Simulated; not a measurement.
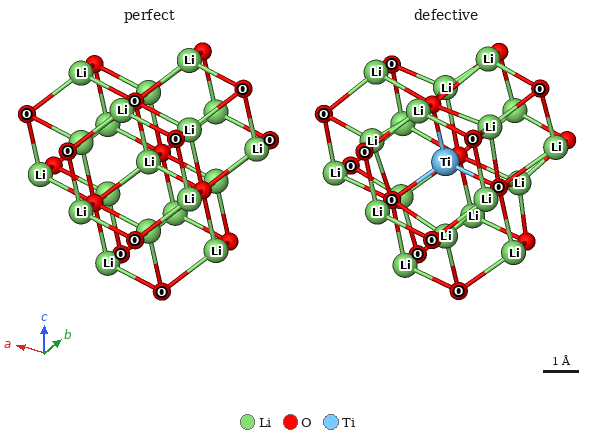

Left: perfect Li₂O. Right: the same region with one point defect, after relaxing the atoms in a supercell of 96 sites. Style: ball-and-stick. Shown: the atoms within 3.8 Å of one point, from a free direction.

Method: DFT, PBEsol, PAW, plane waves. Set-up: plane-wave cutoff 420 eV; k-point mesh 1 × 1 × 1; mesh shifted by (0.25, 0.25, 0.25); collinear spin. Fermi-Dirac smearing of 0.01 eV. A uniform background neutralises the charged cell. The axes drawn are those of the host's conventional cell.

**What kind of defect was made?**

A lithium atom is replaced by titanium.

The charge state of the cell is +2.

**How does the lattice respond?**

In the host the Li atom has 4 O at 1.98 Å, 6 Li at 2.29 Å; the Ti atom ends with 4 O at 1.92 Å. Of the host's atoms, a lithium atom moves furthest from its site, by 0.20 Å. The cell's net moment is 1.00 μB.

Limits of the set-up: the cell is charged, on a uniform background, and energies carry no finite-size correction.

Timing: the run behind this (96 atoms in its input, 2 SCF iterations) needed 11 s on one NVIDIA GB200 GPU, with 8 threads of Arm Neoverse V2. The machine was shared with other jobs. The program was a development build.
